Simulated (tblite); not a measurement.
**GFN2-xTB run of [FeO4]− (SMILES [O]=[Fe-](=[O])(=[O])=[O])**

What is the vertical doublet–quartet gap of [FeO4]− at GFN2-xTB? 

Program for the calculation: tblite 0.8.0.

5 further runs of the same task are left out: 5 set aside as unsound or not needed.

## Step 1: The molecule

[FeO4]− has 5 atoms, charge -1, and is taken as a doublet. As SMILES, `[O]=[Fe-](=[O])(=[O])=[O]`. The shape comes from GFN2-xTB, which is rough for such elements, and wasn't checked as a minimum.

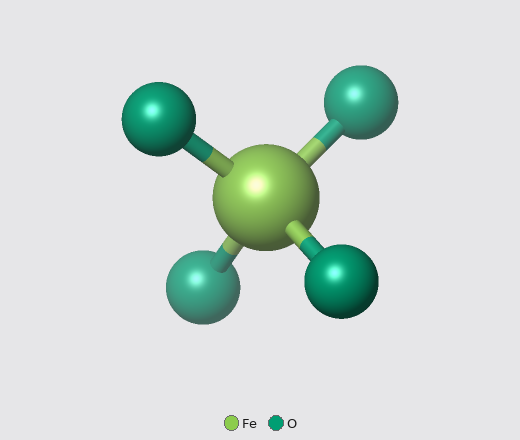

Viewed from a chosen angle; iron green, oxygen teal.

## Step 2: Energy and gradient at GFN2-xTB

run.py

```python
import json
import numpy as np
from tblite.interface import Calculator

symbols = ["Fe", "O", "O", "O", "O"]
numbers = np.array([26, 8, 8, 8, 8])
positions = np.array([
    [-0.000150, 0.000210, 0.000210],
    [0.049540, -0.082970, 1.533100],
    [1.456160, 0.075460, -0.483120],
    [-0.718010, 1.234230, -0.566550],
    [-0.787540, -1.226940, -0.483640],
]) / 0.529177210903  # angstrom to bohr

tb = Calculator("GFN2-xTB", numbers, positions, charge=-1, uhf=1)
tb.set("accuracy", 0.1)
tb.add("spin-polarization", 1.0)
res = tb.singlepoint()

print(f"E(total): {res.get('energy') * 627.5095:.8f} kcal/mol")
eps = np.atleast_2d(res.get("orbital-energies")) * 27.211386
occ = np.atleast_2d(res.get("orbital-occupations"))
filled = occ.sum(axis=0) if eps.shape[0] == 1 else occ[0]
homo = np.nonzero(filled > 0.5)[0].max()
print("  MO   occupation   energy/eV")
for i in range(max(0, homo - 4), min(eps.shape[1], homo + 5)):
    print(f"{i + 1:4d} {filled[i]:10.4f} {eps[0, i]:12.4f}")
mu = res.get("dipole") * 2.541746
print(f"|mu|: {np.linalg.norm(mu):.4f} D, components " + " ".join(f"{c:.4f}" for c in mu))
q = res.get("charges")
g = res.get("gradient")
print("atom     charge      dE/dx        dE/dy        dE/dz   (Eh/bohr)")
for i, s in enumerate(symbols):
    print(f"{s:<2}{i + 1:<3} {q[i]:9.4f} {g[i, 0]:12.7f} {g[i, 1]:12.7f} {g[i, 2]:12.7f}")
print(f"gradient norm {np.linalg.norm(g):.6f} Eh/bohr")
out = {k: np.asarray(res.get(k)).tolist() for k in ("energy", "gradient", "charges", "dipole", "orbital-energies", "orbital-occupations")}
out.update(symbols=symbols, positions=(positions * 0.529177210903).tolist())
json.dump(out, open("results.json", "w"))
```

The run is started by

```console
$ python run.py
```

Log:

```text
------------------------------------------------------------
  cycle        total energy    energy error   density error
------------------------------------------------------------
      1     -19.01043042823  -1.9085399E+01   5.4280569E-01
      2     -19.61602211476  -6.0559169E-01   1.0892200E-01
      3     -19.61731896216  -1.2968474E-03   6.8298121E-02
      4     -19.61762009804  -3.0113588E-04   1.3549224E-02
      5     -19.61787479742  -2.5469938E-04   8.5815335E-03
      6     -19.61765485026   2.1994716E-04   1.1671865E-02
      7     -19.61790031987  -2.4546961E-04   7.0480825E-03
      8     -19.61802570615  -1.2538628E-04   7.7287319E-04
      9     -19.61802696957  -1.2634238E-06   3.4707663E-04
     10     -19.61802724592  -2.7634504E-07   1.1013032E-04
     11     -19.61802725924  -1.3324112E-08   7.5206782E-05
     12     -19.61802726846  -9.2157926E-09   3.4654513E-05
     13     -19.61802727206  -3.6069530E-09   1.0919345E-06
------------------------------------------------------------

 total:                                   0.006 sec
E(total): -12310.49848448 kcal/mol
  MO   occupation   energy/eV
  13     1.0000      -7.5795
  14     1.0000      -6.6680
  15     1.0000      -6.6663
  16     1.0000      -6.5933
  17     0.9898      -3.4940
  18     0.0102      -3.2574
  19     0.0000      -1.6505
  20     0.0000      -1.6409
  21     0.0000      -0.6984
|mu|: 0.0059 D, components -0.0026 0.0037 0.0038
atom     charge      dE/dx        dE/dy        dE/dz   (Eh/bohr)
Fe1      1.6982   -0.0000596    0.0000420    0.0001016
O 2     -0.6745    0.0000535   -0.0000152   -0.0001627
O 3     -0.6746   -0.0000239    0.0000114    0.0000592
O 4     -0.6745    0.0000327   -0.0001210   -0.0000065
O 5     -0.6746   -0.0000027    0.0000828    0.0000084
gradient norm 0.000269 Eh/bohr
```

It took 0.27 s on 1 thread of Intel Xeon at 2.70GHz, shared host.

## Step 3: The quartet

script.py

```python
"""GFN2-xTB energy and gradient with ASE"""
import json
import numpy as np
from ase import Atoms
from ase.units import Bohr
from tblite.ase import TBLite
from ase.units import Hartree
from ase.units import Debye

atoms = Atoms(["Fe", "O", "O", "O", "O"], positions=Bohr * np.array([
    [-0.000283, 0.000397, 0.000397],
    [0.093617, -0.156791, 2.897139],
    [2.751744, 0.142599, -0.912964],
    [-1.356842, 2.332357, -1.070624],
    [-1.488235, -2.318581, -0.913947],
]))
start = atoms.get_positions()

atoms.calc = TBLite(
    method="GFN2-xTB",
    charge=-1,
    multiplicity=4,
    accuracy=0.1,
    spin_polarization=1.0,
)
print(f"Energy: {atoms.get_potential_energy() / Hartree:.6f} Eh")
print(f"Dipole: {np.linalg.norm(atoms.get_dipole_moment()) / Debye:.4f} D")
print("Charges:", np.round(atoms.get_charges(), 4))
print("Forces (eV/angstrom):")
for a, F in zip(atoms, atoms.get_forces()):
    print(f"{a.symbol:<2} {F[0]:11.6f} {F[1]:11.6f} {F[2]:11.6f}")
json.dump(dict(energy=atoms.get_potential_energy(), forces=atoms.get_forces().tolist(), dipole=atoms.get_dipole_moment().tolist(), charges=atoms.get_charges().tolist(),
               symbols=atoms.get_chemical_symbols(), start=start.tolist(), final=atoms.positions.tolist()), open("results.json", "w"))
```

The run is started by

```console
$ python script.py
```

Log:

```text
------------------------------------------------------------
  cycle        total energy    energy error   density error
------------------------------------------------------------
      1     -19.08351553005  -1.9158484E+01   4.6019453E-01
      2     -19.49469640776  -4.1118088E-01   1.3950162E-01
      3     -19.50141644462  -6.7200369E-03   8.1134888E-02
      4     -19.49283434311   8.5821015E-03   4.4217328E-02
      5     -19.49461260736  -1.7782642E-03   3.7112383E-02
      6     -19.50062731246  -6.0147051E-03   1.6449960E-02
      7     -19.50211211317  -1.4848007E-03   5.1263542E-03
      8     -19.50208440278   2.7710383E-05   5.3182619E-03
      9     -19.50212270929  -3.8306505E-05   4.3925742E-03
     10     -19.50217596057  -5.3251286E-05   2.1783785E-03
     11     -19.50220149832  -2.5537750E-05   5.4154957E-04
     12     -19.50220200028  -5.0195882E-07   2.8258393E-04
     13     -19.50220225436  -2.5407202E-07   1.4027344E-04
     14     -19.50220233847  -8.4115062E-08   2.7652595E-05
     15     -19.50220233987  -1.3970478E-09   1.2779510E-05
     16     -19.50220234043  -5.5972293E-10   1.5062088E-06
------------------------------------------------------------

 total:                                   0.007 sec
Energy: -19.502202 Eh
Dipole: 0.0032 D
Charges: [ 1.5527 -0.6383 -0.6381 -0.6382 -0.6381]
Forces (eV/angstrom):
Fe   -0.000659   -0.001706    0.000033
O    -0.020002    0.039030    2.835565
O     2.650008   -0.052444   -0.999173
O    -1.361619    2.342040   -0.836527
O    -1.267727   -2.326920   -0.999898
```

Run time: 0.27 s. Hardware: 1 thread of Intel Xeon at 2.70GHz, shared host.

## Step 4: Outcome

At GFN2-xTB:

| quantity | value |
| --- | --- |
| doublet: total energy | -19.61803 Eh |
| doublet: HOMO energy (as the program lists it) | -3.49 eV |
| doublet: LUMO energy (as the program lists it) | -3.26 eV |
| doublet: largest force on an atom | 0.009 eV/Å |
| quartet: total energy | -19.50220 Eh |
| quartet: largest force on an atom | 2.836 eV/Å |
| vertical energy of the quartet above the doublet | 3.152 eV |

At this shape the quartet lies 3.15 eV (304 kJ/mol) above the doublet. Mulliken charges (quartet) run from -0.64 on O2 to +1.55 on Fe1.
